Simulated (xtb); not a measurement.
# GFN-FF run of C2H8AsGe− (SMILES [GeH2-][CH2]C[AsH2])

Aim: the energy change on altering one bond length of C2H8AsGe− at GFN-FF, from 2 runs. 

Program for the calculation: xtb 6.7.1.

6 further runs of the same task are left out: 3 for a known fault of the program, 1 that didn't finish, 2 set aside as unsound or not needed.

### 1 The structure to begin with

C2H8AsGe−: 12 atoms, total charge -1, spin state singlet. SMILES: `[GeH2-][CH2]C[AsH2]`. Geometry: a GFN2-xTB relaxation, a rough one for these elements and not checked as a minimum. This is one conformer, not always the lowest.

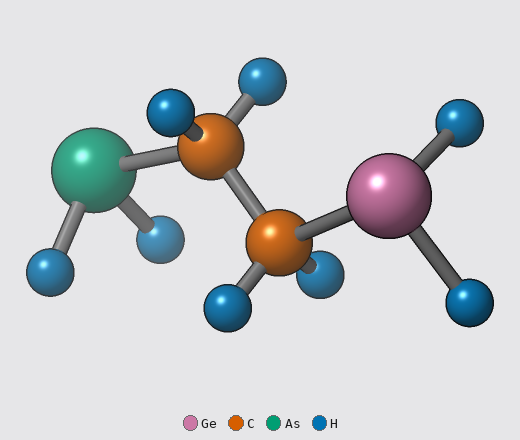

Viewed from a chosen angle; germanium pink, carbon orange, arsenic teal, hydrogen blue.

### 2 Energy and forces at GFN-FF

File input.inp:

```
$chrg -1
$spin 0
$end
```

File coord:

```
$coord
     -1.957340525365      3.620261720513      1.875005158115  ge
     -0.726883153837      0.740923818943     -0.479820360304  c
      1.570324615042     -0.460639640139      0.680150226775  c
      3.231696234768     -3.209491952803     -1.267080263823  as
     -4.856728421117      3.575853156584      0.549853610482  h
     -2.988998708582      1.480505932338      4.016575083370  h
     -2.203741914755     -0.671589767431     -0.780230122335  h
     -0.254224855546      1.537329996906     -2.341446257456  h
      3.043762971673      0.965442179810      1.028993669381  h
      1.088142097082     -1.250167215007      2.535899075680  h
      0.822389912176     -4.506165327738     -2.053244126190  h
      3.231582851200     -1.822262901977     -3.764655693696  h
$end
```

Launch:

```sh
$ xtb coord --gff -I input.inp --grad | tee run.log
```

What it wrote:

```text
* xtb version 6.7.1
[...]
         ::                     SUMMARY                     ::
         :::::::::::::::::::::::::::::::::::::::::::::::::::::
         :: total energy              -2.304016506834 Eh    ::
         :: gradient norm              0.083777460365 Eh/a0 ::
         ::.................................................::
         :: bond energy               -1.271990549363 Eh    ::
         :: angle energy               0.007199276670 Eh    ::
         :: torsion energy             0.000433798832 Eh    ::
         :: repulsion energy           0.059070428093 Eh    ::
         :: electrostat energy        -1.091587418554 Eh    ::
         :: dispersion energy         -0.007573066231 Eh    ::
         :: HB energy                  0.000000000000 Eh    ::
         :: XB energy                  0.000000000000 Eh    ::
         :: bonded atm energy          0.000431023719 Eh    ::
         :: external energy            0.000000000000 Eh    ::
         :: add. restraining           0.000000000000 Eh    ::
         :: total charge              -1.000000000000 e     ::
[...]
molecular dipole:
                 x           y           z       tot (Debye)
 q only:        0.052       0.242       0.066       0.651
           -------------------------------------------------
          | TOTAL ENERGY               -2.304016506834 Eh   |
          | GRADIENT NORM               0.083777460365 Eh/α |
           -------------------------------------------------
########################################################################
[WARNING] Runtime exception occurred
-1- gfnff_setup: Could not read topology file.
########################################################################
[...]
```

Standard error:

```text
normal termination of xtb
```

Wall time 0.027 s (1 thread of Intel Xeon Platinum 8488C (Sapphire Rapids), shared host).

### 3 The distorted shape, same level

File start.xyz:

```xyz
12
C2H8AsGe
Ge    -0.84455500     2.01867600     1.05460700
C     -0.19342500     0.49499600    -0.19151300
C      1.02220500    -0.14084400     0.42231700
As     1.90136500    -1.59547400    -0.60811300
H     -2.37884500     1.99517600     0.35336700
H     -1.39048500     0.88636600     2.18787700
H     -0.97494500    -0.25247400    -0.35048300
H      0.05669500     0.91643600    -1.17664300
H      1.80191500     0.61380600     0.60691700
H      0.76704500    -0.55864400     1.40433700
H      0.43519000    -2.38456000    -1.08653000
H      1.90130500    -0.86138400    -1.92977300
```

Launch:

```sh
$ xtb start.xyz --gfnff --grad -c -1 > run.log
```

What it wrote:

```text
* xtb version 6.7.1
[...]
         ::                     SUMMARY                     ::
         :::::::::::::::::::::::::::::::::::::::::::::::::::::
         :: total energy              -2.293895960825 Eh    ::
         :: gradient norm              0.104089728633 Eh/a0 ::
         ::.................................................::
         :: bond energy               -1.256821735727 Eh    ::
         :: angle energy               0.006436795530 Eh    ::
         :: torsion energy             0.000412889001 Eh    ::
         :: repulsion energy           0.055737373896 Eh    ::
         :: electrostat energy        -1.092549188132 Eh    ::
         :: dispersion energy         -0.007566370454 Eh    ::
         :: HB energy                  0.000000000000 Eh    ::
         :: XB energy                  0.000000000000 Eh    ::
         :: bonded atm energy          0.000454275061 Eh    ::
         :: external energy            0.000000000000 Eh    ::
         :: add. restraining           0.000000000000 Eh    ::
         :: total charge              -1.000000000000 e     ::
[...]
molecular dipole:
                 x           y           z       tot (Debye)
 q only:       -0.292       0.128      -0.015       0.810
           -------------------------------------------------
          | TOTAL ENERGY               -2.293895960825 Eh   |
          | GRADIENT NORM               0.104089728633 Eh/α |
           -------------------------------------------------
########################################################################
[WARNING] Runtime exception occurred
-1- gfnff_setup: Could not read topology file.
########################################################################
[...]
```

Standard error:

```text
normal termination of xtb
```

It took 0.026 s on 1 thread of Intel Xeon Platinum 8488C (Sapphire Rapids), shared host.

### 4 Summary of results

At GFN-FF:

```
                                                           quantity          value
                        first shape: steric energy (arbitrary zero)    -2.30402 Eh
                                     first shape: dispersion energy  -19.88 kJ/mol
                              first shape: largest force on an atom     2.991 eV/Å
                    distorted shape: steric energy (arbitrary zero)    -2.29390 Eh
                                 distorted shape: dispersion energy  -19.87 kJ/mol
                          distorted shape: largest force on an atom     2.992 eV/Å
energy change with the As4–H11 bond stretched from 1.506 to 1.732 Å       0.275 eV
```

**Reading.** With the As4–H11 bond stretched from 1.506 to 1.732 Å the energy rises by 0.28 eV (26.6 kJ/mol). The first shape isn't relaxed at this level, so the change isn't measured from a minimum. The largest force (first shape) is 2.99 eV/Å: the shape isn't a stationary point for this species at this level.
